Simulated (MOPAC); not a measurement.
# Energy and gradient calculation, with input and output: SnH4O3

- system: SnH4O3, SMILES [OH][SnH]([OH])[OH]
- method: PM7, closed shell, dispersion built in (MOPAC 23.2.5)

The geometry comes from this level: GFN2-xTB.

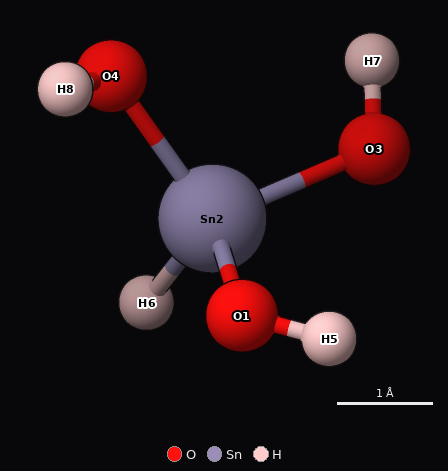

*The structure (ball-and-stick view, seen at a tilt; atoms are numbered from 1 in the order of the input). Sticks mark near contacts.*

Bond lengths as drawn: H–O 0.96 Å, H–Sn 1.65 Å and O–Sn 1.92 Å.

Input (job.mop)
```
PM7 1SCF DISP GRADIENTS BONDS AUX(PRECISION=9) THREADS=1
H4O3Sn, PM7

O -1.178500 1 0.970000 1 -0.928780 1
Sn 0.024590 1 0.277320 1 0.392700 1
O 1.713150 1 0.082160 1 -0.493460 1
O -0.573940 1 -1.506700 1 0.759640 1
H -0.743790 1 1.381640 1 -1.675800 1
H 0.107640 1 1.221030 1 1.742660 1
H 2.142070 1 -0.759090 1 -0.335540 1
H -1.491210 1 -1.666360 1 0.538590 1
```

Launched with:
```bash
mopac job.mop
```

Output
```
MOPAC v23.2.5
PM7 CALCULATION RESULTS

 *  PM7        - The PM7 Hamiltonian to be used
 *  1SCF       - DO 1 SCF AND THEN STOP
 *  THREADS=1  - MULTI-THREADING NOT USED
 *  AUX        - OUTPUT AUXILIARY INFORMATION
 *  GRADIENTS  - ALL GRADIENTS TO BE PRINTED
 *  DISP       - PRINT DISPERSION AND HYDROGEN BOND ENERGIES
 *  BONDS      - FINAL BOND-ORDER MATRIX TO BE PRINTED
PM7 1SCF DISP GRADIENTS BONDS AUX(PRECISION=9) THREADS=1
 H4O3Sn, PM7

   ATOM   CHEMICAL          X               Y               Z
  NUMBER   SYMBOL      (ANGSTROMS)     (ANGSTROMS)     (ANGSTROMS)

     1       O         -1.17850000  *   0.97000000  *  -0.92878000  *
     2      Sn          0.02459000  *   0.27732000  *   0.39270000  *
     3       O          1.71315000  *   0.08216000  *  -0.49346000  *
     4       O         -0.57394000  *  -1.50670000  *   0.75964000  *
     5       H         -0.74379000  *   1.38164000  *  -1.67580000  *
     6       H          0.10764000  *   1.22103000  *   1.74266000  *
     7       H          2.14207000  *  -0.75909000  *  -0.33554000  *
     8       H         -1.49121000  *  -1.66636000  *   0.53859000  *

          CARTESIAN COORDINATES

    NO.       ATOM           X           Y           Z

     1         O         -1.1785      0.9700     -0.9288
     2        Sn          0.0246      0.2773      0.3927
     3         O          1.7132      0.0822     -0.4935
     4         O         -0.5739     -1.5067      0.7596
     5         H         -0.7438      1.3816     -1.6758
     6         H          0.1076      1.2210      1.7427
     7         H          2.1421     -0.7591     -0.3355
     8         H         -1.4912     -1.6664      0.5386

           Empirical Formula: H4 O3 Sn  =     8 atoms

      MOLECULAR POINT GROUP   :   C3

      RHF CALCULATION, NO. OF DOUBLY OCCUPIED LEVELS = 13

 -------------------------------------------------------------------------------
 PM7 1SCF DISP GRADIENTS BONDS AUX(PRECISION=9) THREADS=1
 H4O3Sn, PM7

     1SCF WAS SPECIFIED, SO BFGS WAS NOT USED
     SCF FIELD WAS ACHIEVED

                              PM7 CALCULATION

          FINAL HEAT OF FORMATION =       -150.69934 KCAL/MOL =    -630.52605 KJ/MOL

          TOTAL ENERGY            =     -23764.17244 KCAL/MOL = ELECTRONIC ENERGY + CORE-CORE REPULSION
          ENERGY OF ATOMS         =      23613.78571 KCAL/MOL
                              SUM =       -150.38673 KCAL/MOL
          DISPERSION ENERGY       =         -0.31261 KCAL/MOL
                              SUM =       -150.69934 KCAL/MOL = FINAL HEAT OF FORMATION

          TOTAL ENERGY            =      -1030.51205 EV
          ELECTRONIC ENERGY       =      -2489.23549 EV
          CORE-CORE REPULSION     =       1458.72344 EV
          COSMO AREA              =        110.87 SQUARE ANGSTROMS
          COSMO VOLUME            =         98.88 CUBIC ANGSTROMS

          GRADIENT NORM           =         57.60641          =       20.36694 PER ATOM
          IONIZATION POTENTIAL    =         10.989754 EV
          HOMO LUMO ENERGIES (EV) =        -10.990  1.629
          NO. OF FILLED LEVELS    =         13
          MOLECULAR WEIGHT        =        170.7198         POINT GROUP:  C3

          MOLECULAR DIMENSIONS (Angstroms)

            Atom       Atom       Distance
            H     8    H     7     3.84551
            H     5    O     4     3.62602
            H     6    H     8     2.81867

          SCF CALCULATIONS        =          1

          WALL-CLOCK TIME         =      0.016 SECONDS
          COMPUTATION TIME        =      0.014 SECONDS

          LARGEST ATOMIC GRADIENTS

          Atom     Label                     Cartesian Gradients           Cartesian Coordinates       |Gradient|
                                           X          Y          Z        X          Y          Z

             6       H                  -1.811    -20.275    -29.099    0.10764    1.22103    1.74266     35.512
             2      Sn                   1.499     16.733     23.867    0.02459    0.27732    0.39270     29.187
             3       O                  -6.402     11.910     -7.982    1.71315    0.08216   -0.49346     15.702
             4       O                  15.565     -1.955     -0.013   -0.57394   -1.50670    0.75964     15.687
             1       O                  -9.170     -9.777      7.966   -1.17850    0.97000   -0.92878     15.593
             7       H                  -4.290     -8.104      8.570    2.14207   -0.75909   -0.33554     12.551
             5       H                  12.309      2.190     -0.064   -0.74379    1.38164   -1.67580     12.502
             8       H                  -7.700      9.278     -3.245   -1.49121   -1.66636    0.53859     12.486

       FINAL  POINT  AND  DERIVATIVES

   PARAMETER     ATOM    TYPE            VALUE        GRADIENT
      1          1  O    CARTESIAN X    -1.178500     -9.170420  KCAL/ANGSTROM
      2          1  O    CARTESIAN Y     0.970000     -9.776765  KCAL/ANGSTROM
      3          1  O    CARTESIAN Z    -0.928780      7.966023  KCAL/ANGSTROM
      4          2 Sn    CARTESIAN X     0.024590      1.498987  KCAL/ANGSTROM
      5          2 Sn    CARTESIAN Y     0.277320     16.733025  KCAL/ANGSTROM
      6          2 Sn    CARTESIAN Z     0.392700     23.867491  KCAL/ANGSTROM
      7          3  O    CARTESIAN X     1.713150     -6.401540  KCAL/ANGSTROM
      8          3  O    CARTESIAN Y     0.082160     11.909755  KCAL/ANGSTROM
      9          3  O    CARTESIAN Z    -0.493460     -7.982444  KCAL/ANGSTROM
     10          4  O    CARTESIAN X    -0.573940     15.565046  KCAL/ANGSTROM
     11          4  O    CARTESIAN Y    -1.506700     -1.955492  KCAL/ANGSTROM
     12          4  O    CARTESIAN Z     0.759640     -0.013373  KCAL/ANGSTROM
     13          5  H    CARTESIAN X    -0.743790     12.308807  KCAL/ANGSTROM
     14          5  H    CARTESIAN Y     1.381640      2.190142  KCAL/ANGSTROM
     15          5  H    CARTESIAN Z    -1.675800     -0.063871  KCAL/ANGSTROM
     16          6  H    CARTESIAN X     0.107640     -1.811254  KCAL/ANGSTROM
     17          6  H    CARTESIAN Y     1.221030    -20.274863  KCAL/ANGSTROM
     18          6  H    CARTESIAN Z     1.742660    -29.098733  KCAL/ANGSTROM
     19          7  H    CARTESIAN X     2.142070     -4.289735  KCAL/ANGSTROM
     20          7  H    CARTESIAN Y    -0.759090     -8.104066  KCAL/ANGSTROM
     21          7  H    CARTESIAN Z    -0.335540      8.570103  KCAL/ANGSTROM
     22          8  H    CARTESIAN X    -1.491210     -7.699891  KCAL/ANGSTROM
     23          8  H    CARTESIAN Y    -1.666360      9.278263  KCAL/ANGSTROM
     24          8  H    CARTESIAN Z     0.538590     -3.245197  KCAL/ANGSTROM

   ATOM   CHEMICAL          X               Y               Z
  NUMBER   SYMBOL      (ANGSTROMS)     (ANGSTROMS)     (ANGSTROMS)

     1       O         -1.17850000  *   0.97000000  *  -0.92878000  *
     2      Sn          0.02459000  *   0.27732000  *   0.39270000  *
     3       O          1.71315000  *   0.08216000  *  -0.49346000  *
     4       O         -0.57394000  *  -1.50670000  *   0.75964000  *
     5       H         -0.74379000  *   1.38164000  *  -1.67580000  *
     6       H          0.10764000  *   1.22103000  *   1.74266000  *
     7       H          2.14207000  *  -0.75909000  *  -0.33554000  *
     8       H         -1.49121000  *  -1.66636000  *   0.53859000  *

                             CARTESIAN COORDINATES

   1    O       -1.178500000     0.970000000    -0.928780000
   2   Sn        0.024590000     0.277320000     0.392700000
   3    O        1.713150000     0.082160000    -0.493460000
   4    O       -0.573940000    -1.506700000     0.759640000
   5    H       -0.743790000     1.381640000    -1.675800000
   6    H        0.107640000     1.221030000     1.742660000
   7    H        2.142070000    -0.759090000    -0.335540000
   8    H       -1.491210000    -1.666360000     0.538590000

           Empirical Formula: H4 O3 Sn  =     8 atoms

      MOLECULAR POINT GROUP   :   C3

                  EIGENVALUES
 -27.40612 -27.22174 -27.21907 -16.31670 -16.30693 -16.07198 -15.14951 -12.63329
 -12.44750 -12.43401 -11.53325 -11.52964 -10.98975   1.62904   2.09638   2.10140
   3.66570   6.29313   6.60483   6.60992

              NET ATOMIC CHARGES AND DIPOLE CONTRIBUTIONS

  ATOM NO.   TYPE          CHARGE      No. of ELECS.   s-Pop       p-Pop
    1          O          -0.864692        6.8647     1.77590     5.08879
    2         Sn           1.416570        2.5834     0.68148     1.90195
    3          O          -0.864406        6.8644     1.77617     5.08824
    4          O          -0.864869        6.8649     1.77584     5.08903
    5          H           0.368373        0.6316     0.63163
    6          H           0.072879        0.9271     0.92712
    7          H           0.368127        0.6319     0.63187
    8          H           0.368018        0.6320     0.63198
 DIPOLE           X         Y         Z       TOTAL
 POINT-CHG.     0.207     2.360     3.426     4.166
 HYBRID        -0.111    -1.249    -1.781     2.178
 SUM            0.095     1.112     1.646     1.988

          ATOMIC ORBITAL ELECTRON POPULATIONS

     Atom    s        px        py        pz
    1  O   1.77590   1.67531   1.85405   1.55943
    2 Sn   0.68148   0.48354   0.63085   0.78756
    3  O   1.77617   1.66380   1.55974   1.86470
    4  O   1.77584   1.47934   1.67941   1.93028
    5  H   0.63163
    6  H   0.92712
    7  H   0.63187
    8  H   0.63198

          BONDING CONTRIBUTION OF EACH M.O.

  1.1529  1.1486  1.1479  1.4587  1.4578  1.5285  1.5090  0.5992  0.5547  0.5565
  0.0818  0.0855  0.4686 -1.6803 -1.5044 -1.5044 -1.9471 -1.7152 -1.6993 -1.6990

            (VALENCIES)   BOND ORDERS

     1  O     (1.648)     5  H 0.854     2 Sn 0.746     4  O 0.017     3  O 0.017     6  H 0.010

     2 Sn     (3.220)     6  H 0.963     3  O 0.746     1  O 0.746     4  O 0.745

     3  O     (1.648)     7  H 0.854     2 Sn 0.746     4  O 0.017     1  O 0.017     6  H 0.010

     4  O     (1.647)     8  H 0.854     2 Sn 0.745     1  O 0.017     3  O 0.017     6  H 0.010

     5  H     (0.864)     1  O 0.854

     6  H     (0.995)     2 Sn 0.963     4  O 0.010     3  O 0.010     1  O 0.010

     7  H     (0.864)     3  O 0.854

     8  H     (0.865)     4  O 0.854

 *                    *
 * JOB ENDED NORMALLY *
 *                    *

 TOTAL JOB TIME:             0.03 SECONDS

 == MOPAC DONE ==
```

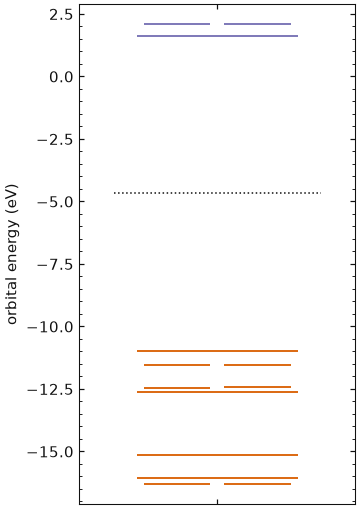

*Orbital energies near the frontier; the dotted line parts filled from empty levels, and levels within 0.02 eV of each other stand side by side.*

Highest filled −10.99 eV, lowest empty 1.63 eV, 12.62 eV apart.

Results in brief

```json
{"quantity": "outcome", "value": "converged"}
{"quantity": "total energy", "value": "−37.870619 hartree"}
{"quantity": "dispersion energy", "value": "−0.000498 hartree"}
{"quantity": "heat of formation", "value": "−150.70 kcal/mol"}
{"quantity": "basis functions", "value": "20"}
{"quantity": "largest force", "value": "1.540 eV/Å"}
{"quantity": "HOMO", "value": "−10.99 eV"}
{"quantity": "LUMO", "value": "1.63 eV"}
{"quantity": "dipole moment", "value": "1.99 D"}
{"quantity": "hardware", "value": "1 thread of AMD EPYC (Zen 3), 64 GiB of memory available, shared host"}
{"quantity": "peak memory", "value": "0.11 GiB"}
```

MOPAC's energies along a path are heats of formation.
